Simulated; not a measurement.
CH$_{6}$BClN$_{2}$: several calculations on one system

Part 1: Relaxation

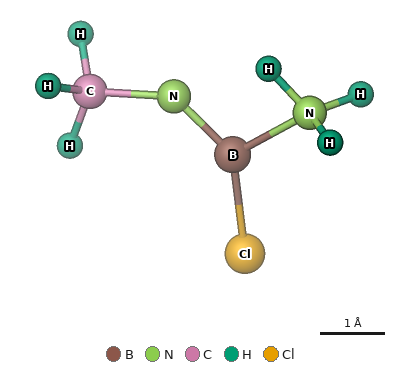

This is the input geometry for a relaxation of CH$_{6}$BClN$_{2}$ (started from a transition state, displaced along its imaginary mode). A ball-and-stick model, seen at a tilt.

Computed with RKS PBE0-D4/def2-TZVP.

Input
```yaml
crystal:
  periodic: [false, false, false]
  atoms:
    - {symbol: B, position_ang: [0.765693, 0.234121, 0.082095]}
    - {symbol: N, position_ang: [0.521301, 1.656160, -0.617273]}
    - {symbol: N, position_ang: [-0.454970, -0.276951, 0.013053]}
    - {symbol: C, position_ang: [-0.977590, -1.507398, 0.438222]}
    - {symbol: H, position_ang: [-0.384781, 1.318020, -0.686969]}
    - {symbol: Cl, position_ang: [2.378479, -0.210505, 0.677038]}
    - {symbol: H, position_ang: [0.979611, 1.825069, -1.510998]}
    - {symbol: H, position_ang: [0.618251, 2.487873, -0.037366]}
    - {symbol: H, position_ang: [-1.792203, -1.335277, 1.153216]}
    - {symbol: H, position_ang: [-0.231948, -2.156798, 0.904184]}
    - {symbol: H, position_ang: [-1.421843, -2.034414, -0.415302]}
basis:
  gaussian: {orbitals: def2-TZVP}
hamiltonian: {xc: pbe0, dispersion: d4}
relax: {f_tol: 0.005, max_steps: 200}
```

Run as
```bash
dft run in.yaml --threads 4 --pin off --events-out ev --progress --plain --max-ram 9574MiB
```

**What does the optimiser find from here?**

The energy falls by 40.6 kJ/mol in 8 accepted moves (9 points after the start). Largest force component: 3.9 eV/Å at the start, 0.0023 eV/Å at the end. The line search rejected the trial step at point 7 of the run, counted from 0. H5 moves most after the best rigid fit: 0.58 Å. By element the largest moves are H 0.58 Å, B 0.24 Å, Cl 0.21 Å, N 0.20 Å, C 0.11 Å. Near-neighbour distances that change, for instance: N2–H5 0.970 → 1.020 Å, B1–Cl6 1.776 → 1.803 Å, N3–C4 1.403 → 1.430 Å, B1–N2 1.603 → 1.593 Å. Among the angles between lasting bonds that change: B1–N2–H5 82.2° → 102.8°, N2–B1–N3 100.3° → 113.4°, N2–B1–Cl6 120.4° → 109.9°. Cost: 59 s on 4 threads of Intel Xeon @ 2.50GHz, on a shared host.

Step by step:

```json
{"step": "0", "E − E(0), kJ/mol": "0.00", "largest force component, eV/Å": "3.8661", "note": ""}
{"step": "1", "E − E(0), kJ/mol": "-24.78", "largest force component, eV/Å": "0.7228", "note": ""}
{"step": "2", "E − E(0), kJ/mol": "-31.93", "largest force component, eV/Å": "1.1424", "note": ""}
{"step": "3", "E − E(0), kJ/mol": "-38.89", "largest force component, eV/Å": "0.4538", "note": ""}
{"step": "4", "E − E(0), kJ/mol": "-40.16", "largest force component, eV/Å": "0.3456", "note": ""}
{"step": "5", "E − E(0), kJ/mol": "-40.47", "largest force component, eV/Å": "0.2354", "note": ""}
{"step": "6", "E − E(0), kJ/mol": "-40.56", "largest force component, eV/Å": "0.0630", "note": ""}
{"step": "7", "E − E(0), kJ/mol": "-40.52", "largest force component, eV/Å": "0.0933", "note": "rejected"}
{"step": "8", "E − E(0), kJ/mol": "-40.57", "largest force component, eV/Å": "0.0091", "note": ""}
{"step": "9", "E − E(0), kJ/mol": "-40.57", "largest force component, eV/Å": "0.0023", "note": ""}
```

Final geometry:

```xyz
11

B     0.5389    0.2565    0.0156
N     0.5617    1.7120   -0.6319
N    -0.6473   -0.3115   -0.0177
C    -0.9743   -1.6095    0.4857
H    -0.4056    1.8439   -0.9263
Cl    2.1848   -0.1774    0.6105
H     1.1838    1.7804   -1.4337
H     0.8280    2.4372    0.0297
H    -1.7598   -1.5402    1.2481
H    -0.1273   -2.1512    0.9330
H    -1.3831   -2.2403   -0.3130
```

The end point in the same view:

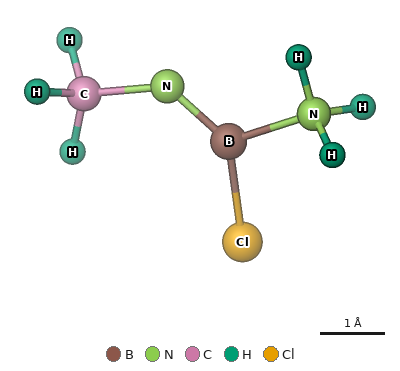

Part 2: Relaxation

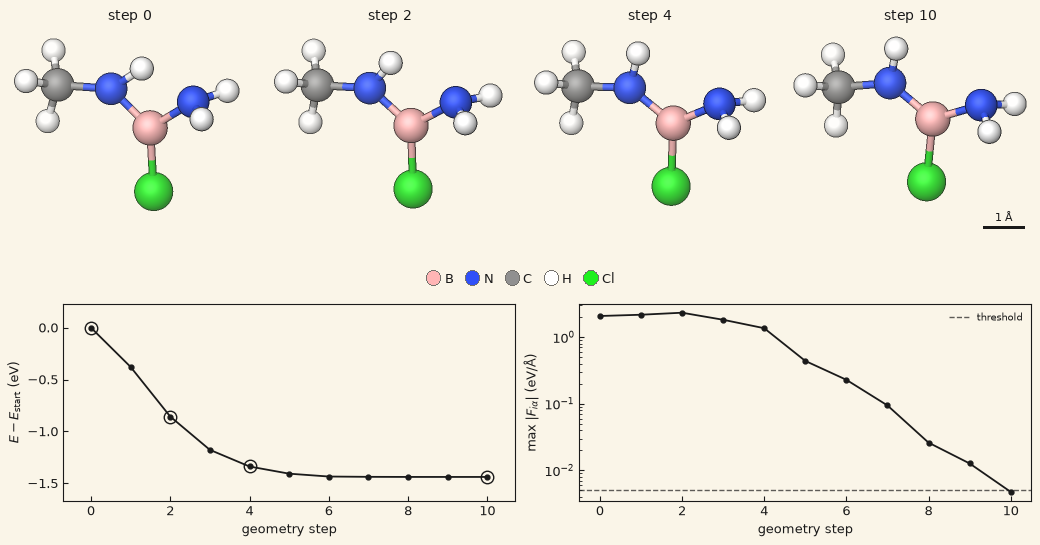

Frames of a relaxation of CH₆BClN₂ (started from a transition state, displaced along its imaginary mode), marked on the history of the run. The picture is a ball-and-stick view, seen at a tilt.

All numbers below come from RKS PBE0-D4/def2-TZVP. Set-up: force threshold 0.005 eV/Å; at most 200 steps.

### What happens along the run?

Over 10 geometry steps the energy falls by 1.439 eV. The largest force component goes from 2.1 to 0.0048 eV/Å. An H atom moves most after the best rigid fit: 0.81 Å. Largest moves by element: H 0.81 Å, Cl 0.30 Å, B 0.27 Å, N 0.22 Å, C 0.06 Å. Near-neighbour distances that change, for instance: H–N 1.529 → 2.546 Å, H–N 1.103 → 1.009 Å, B–N 1.506 → 1.458 Å, B–Cl 1.763 → 1.800 Å. Bond angles that change, for instance: B–N–H 81.5° → 114.4°, C–N–H 145.8° → 115.4°, N–B–N 100.3° → 119.6°. From step 0 to 2: an H atom moves most (0.32 Å), energy −0.857 eV. From step 2 to 4: an H atom moves most (0.39 Å), energy −0.482 eV. From step 4 to 10: the Cl atom moves most (0.16 Å), energy −0.101 eV.

Part 3: Reaction

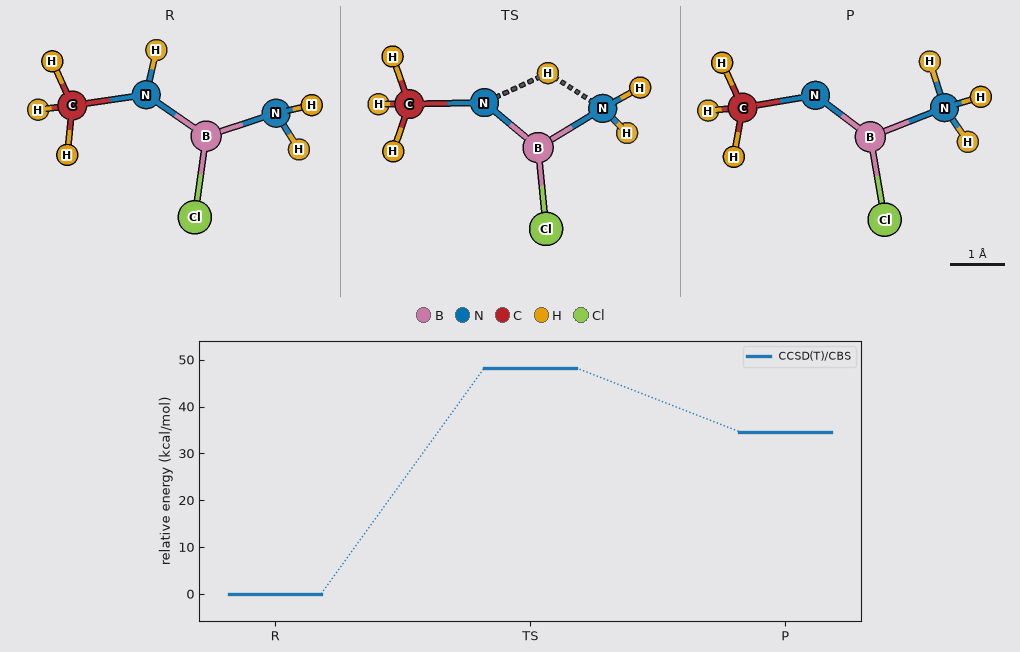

A reaction step of CH6BClN2, with its energy diagram. The picture is a ball-and-stick view, seen at a tilt. Dashed sticks mark bonds that form or break.

Stationary points at PBE0-D4/def2-TZVP, single-point energies with CCSD(T)/CBS (def2-TZVPP where no basis is named). The energies are electronic, without zero-point or thermal terms, and both ends are the relaxed geometries reached downhill from the saddle, with any fragments still in contact. CCSD(T)/CBS stands for a frozen-core estimate: MP2 correlation extrapolated from def2-TZVPP and def2-QZVPP, CCSD(T) minus MP2 from the smaller set.

> What happens, and what does it cost?

From R over the saddle to P, a bond forms: H–N (2.55 → 1.24 → 1.02 Å). A bond breaks: H–N (1.01 → 1.41 → 2.35 Å). The saddle has one imaginary mode, 1485i cm⁻¹. The end R keeps a soft imaginary mode of 330i cm⁻¹, so it isn't quite a minimum. With CCSD(T)/CBS the barrier is 48.2 kcal/mol from R and 13.6 kcal/mol from P, and P lies 34.6 kcal/mol above R.
